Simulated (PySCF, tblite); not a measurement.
# CH3NO2, a complex of two parts: infrared bands, interaction energy, NMR shifts, core binding energies and electronic excitations

Wanted: the infrared bands, interaction energy, NMR shifts, core binding energies and electronic excitations for `O=C=O` with `N`.

Computed with tblite 0.8.0 and PySCF 2.14.0; each step states its level. No surroundings beyond the atoms listed, unless a continuum is named. Atoms count from 0, parts from 1.

### 1 The system as given

7 atoms, charge 0, multiplicity 1; geometry: rigid parts in contact. Parts: 1 = atoms 0–2, `O=C=O`, charge 0; 2 = atoms 3–6, `N`, charge 0.

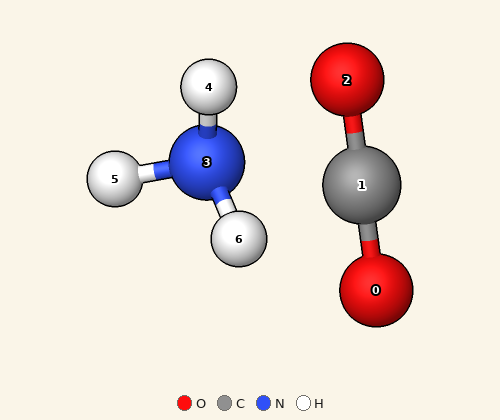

The starting geometry (oxygen red, carbon grey, nitrogen blue, hydrogen white), atoms numbered.

### 2 Docking the parts with GFN2-xTB

The job: settings as JSON, then the geometry in Å.

```
{"job": {"kind": "dock", "xc": "GFN2-xTB", "basis": "xTB"}, "charge": 0, "multiplicity": 1, "parts": [{"atoms": "0-2", "charge": 0, "multiplicity": 1}, {"atoms": "3-6", "charge": 0, "multiplicity": 1}]}
O     -1.059466    -0.430647    -0.001618
C     -0.000006    -0.000029     0.000019
O      1.059472     0.430676     0.001598
N     -0.158415     2.860303     0.307738
H      0.574385     3.432552     0.708943
H     -0.422966     3.276136    -0.576931
H     -0.960591     2.912523     0.923605
```

Method: GFN2-xTB search for minima from random contacts, gas phase.

Run with:

```console
$ OMP_NUM_THREADS=1 python cluster_run.py task.json out
```

This one command runs all jobs of the session in turn.

Standard output:

```text
step      E/eV     max force
  0    -400.98388    0.446
  1    -400.98196    1.351
  2    -400.98788    0.263
  3    -400.99040    0.218
  4    -400.99318    0.429
  5    -400.99547    0.401
  6    -401.00044    0.346
  7    -401.00944    0.476
  8    -401.02043    0.708
  9    -401.02882    1.027
 10    -401.03423    0.366
 11    -401.03502    0.359
 12    -401.03616    0.090
 13    -401.03630    0.036
 14    -401.03638    0.038
 15    -401.03685    0.052
 16    -401.03704    0.059
 17    -401.03776    0.103
 18    -401.03908    0.166
 19    -401.04240    0.259
 20    -401.04654    0.296
 21    -401.05049    0.245
 22    -401.05365    0.104
 23    -401.05395    0.098
 24    -401.05400    0.041
 25    -401.05401    0.018
 26    -401.05402    0.005

distinct minima (kcal/mol above the lowest): 0.00 1.75
binding energy -2.364 kcal/mol
```

Relaxation path: (the energy doesn't fall at every step)

| step | energy from step 0 (eV) | largest force (eV/Å) |
| --- | --- | --- |
| 0 | 0.0000 | 0.4457 |
| 1 | 0.0019 | 1.3516 |
| 2 | -0.0040 | 0.2633 |
| 3 | -0.0065 | 0.2182 |
| 4 | -0.0093 | 0.4283 |
| 5 | -0.0116 | 0.4014 |
| 6 | -0.0166 | 0.3459 |
| 7 | -0.0256 | 0.4764 |
| 8 | -0.0365 | 0.7077 |
| 9 | -0.0449 | 1.0280 |
| 10 | -0.0503 | 0.3663 |
| 11 | -0.0511 | 0.3591 |
| 12 | -0.0523 | 0.0895 |
| 13 | -0.0524 | 0.0361 |
| 14 | -0.0525 | 0.0378 |
| 15 | -0.0530 | 0.0524 |
| 16 | -0.0532 | 0.0594 |
| 17 | -0.0539 | 0.1035 |
| 18 | -0.0552 | 0.1660 |
| 19 | -0.0585 | 0.2589 |
| 20 | -0.0627 | 0.2963 |
| 21 | -0.0666 | 0.2451 |
| 22 | -0.0698 | 0.1044 |
| 23 | -0.0701 | 0.0985 |
| 24 | -0.0701 | 0.0405 |
| 25 | -0.0701 | 0.0170 |
| 26 | -0.0701 | 0.0054 |

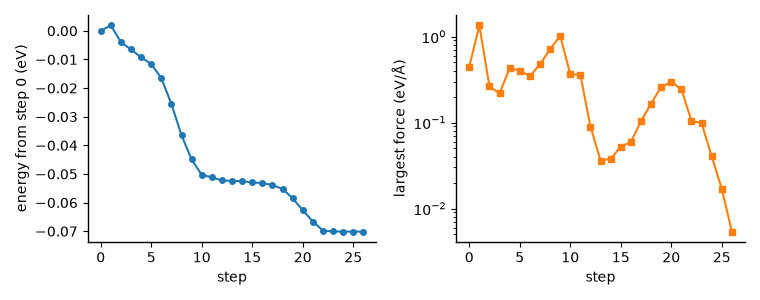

Energy and largest force along the relaxation.

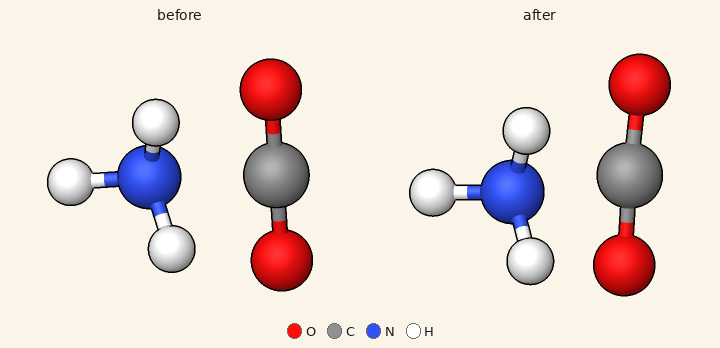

Before and after, at one scale.

Distances of close pairs at the start and the end, largest changes first:

```
 bond  before (Å)  after (Å)  change (Å)
O0–C1       1.144      1.145      +0.002
C1–O2       1.144      1.145      +0.001
N3–H4       1.013      1.013      +0.000
N3–H6       1.013      1.013      +0.000
N3–H5       1.013      1.013      +0.000
```

Contacts between the parts in the structure taken on (a selection, picked against the atoms' radii; other short pairs can be missing):

```csv
atoms,distance (Å),kind (by distance and angle),angle (°)
C1···N3,2.61,inside the van der Waals sum,–
```

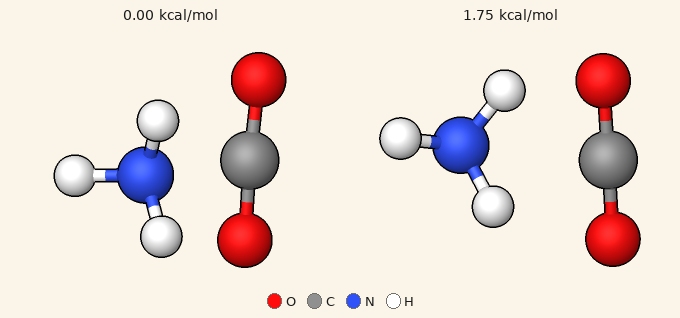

The minima found from 4 starts, with xTB energies counted from the lowest.

### 3 Harmonic vibrations: GFN2-xTB

The job: settings as JSON, then the geometry in Å.

```
{"job": {"kind": "ir", "xc": "GFN2-xTB", "basis": "xTB"}, "charge": 0, "multiplicity": 1, "parts": [{"atoms": "0-2", "charge": 0, "multiplicity": 1}, {"atoms": "3-6", "charge": 0, "multiplicity": 1}]}
O     -1.055818    -0.021638     0.046704
C      0.072433     0.172283     0.017485
O      1.212635     0.271448    -0.020563
N     -0.259603     2.746047     0.293000
H      0.565224     3.184951     0.683751
H     -0.470235     3.210619    -0.581881
H     -1.032223     2.917803     0.924859
```

Method: GFN2-xTB harmonic vibrations, gas phase.

Standard output:

```text
mode    cm-1     km/mol
  1     -12.3      0.70
  2      99.9     23.18
  3     103.3      9.72
  4     156.9     65.50
  5     195.8     33.05
  6     565.6    123.03
  7     608.4     74.80
  8    1161.5    198.08
  9    1413.6      6.74
 10    1582.3     31.30
 11    1584.7     28.15
 12    2577.8   1015.39
 13    3427.0      1.17
 14    3477.3      1.94
 15    3478.1      1.23
```

The strongest bands and the atoms that carry them:

```csv
cm⁻¹,km/mol,atoms
157,65.5,"H5 52 %, H6 24 %, H4 14 %"
196,33.0,"H4 26 %, H6 23 %, N3 22 %, O2 13 %"
566,123.0,"C1 67 %, O2 16 %, O0 16 %"
608,74.8,"C1 74 %, O0 13 %, O2 13 %"
1162,198.1,"H6 28 %, H4 28 %, H5 28 %, N3 17 %"
2578,1015.4,"C1 73 %, O2 14 %, O0 14 %"
```

Strongest bands of the parts alone (cm⁻¹, km/mol): part 1: 601 (69), 601 (69), 2594 (1047); part 2: 1161 (211), 1593 (28), 1593 (28).

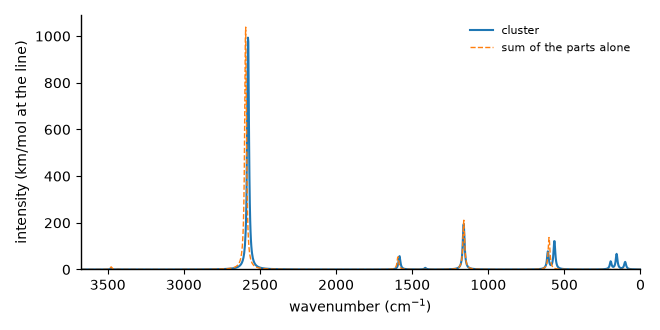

Infrared spectrum, unscaled, lines 14 cm⁻¹ wide, with the parts alone dashed.

On forming the cluster at 298.15 K and 1 atm (harmonic, kcal/mol): zero-point energy +0.69, all enthalpy terms beyond the electronic energy +0.30, −TΔS +6.59. 1 imaginary mode is left out of these sums, so they are rough.

### 4 Geometry optimisation at PBE0-D3(BJ)/def2-SVPD

The job: settings as JSON, then the geometry in Å.

```
{"job": {"xc": "PBE0", "basis": "def2-SVPD", "d3": "d3bj", "grid": 2, "kind": "geom"}, "charge": 0, "multiplicity": 1, "parts": [{"atoms": "0-2", "charge": 0, "multiplicity": 1}, {"atoms": "3-6", "charge": 0, "multiplicity": 1}]}
O     -1.055818    -0.021638     0.046704
C      0.072433     0.172283     0.017485
O      1.212635     0.271448    -0.020563
N     -0.259603     2.746047     0.293000
H      0.565224     3.184951     0.683751
H     -0.470235     3.210619    -0.581881
H     -1.032223     2.917803     0.924859
```

Standard output:

```text
step   0  E = -244.71568264  max force = 0.038028
step   1  E = -244.71778422  max force = 0.000491
step   2  E = -244.71780449  max force = 0.000330
step   3  E = -244.71782474  max force = 0.000541
step   4  E = -244.71782675  max force = 0.000278
optimisation converged
```

It took 26 s on 1 thread of Arm Neoverse N1, shared host; peak memory 0.5 GiB.

The steps of the relaxation:

```csv
step,energy from step 0 (eV),largest force component (eV/Å)
0,0.0000,1.9555
1,-0.0572,0.0252
2,-0.0577,0.0170
3,-0.0583,0.0278
4,-0.0583,0.0143
```

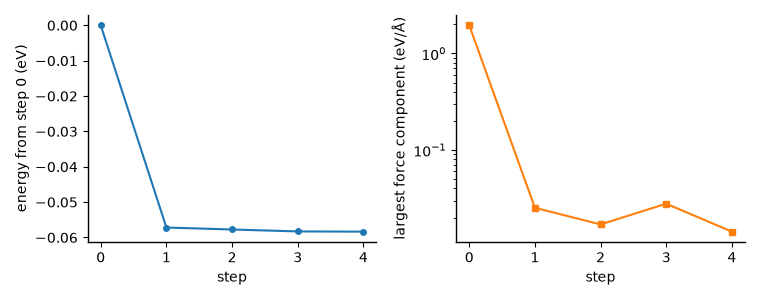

Energy and force, step by step.

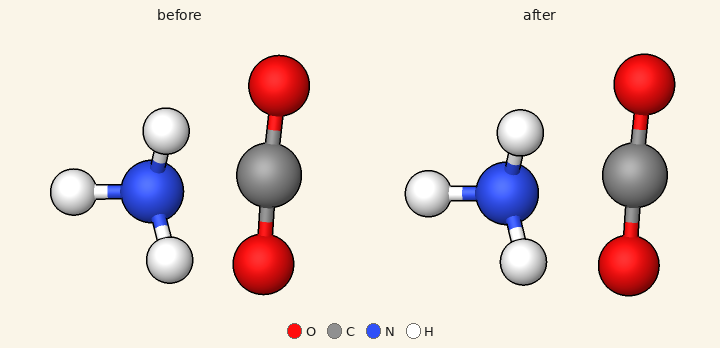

Before and after, at one scale.

Close pairs (by a distance rule), those that changed most:

```
 bond  before (Å)  after (Å)  change (Å)
O0–C1       1.145      1.160      +0.015
C1–O2       1.145      1.160      +0.015
N3–H5       1.013      1.016      +0.003
N3–H4       1.013      1.016      +0.003
N3–H6       1.013      1.016      +0.003
```

The final coordinates are the input of the step that follows.

```csv
at the end point,value
point group (found at 0.08 Å tolerance),C1
"rotational constants (GHz, main isotopes)","11.053, 4.617, 3.314"
dipole moment (D),2.13
```

Contacts at the end point (a selection, picked against the atoms' radii; other short pairs can be missing):

```
  atoms  distance (Å)  kind (by distance and angle)  angle (°)
C1···N3          2.87  inside the van der Waals sum          –
```

Against the parts relaxed at this level the binding energy is -3.97 kcal/mol, without counterpoise.

(Continued in part 2 of 3.)
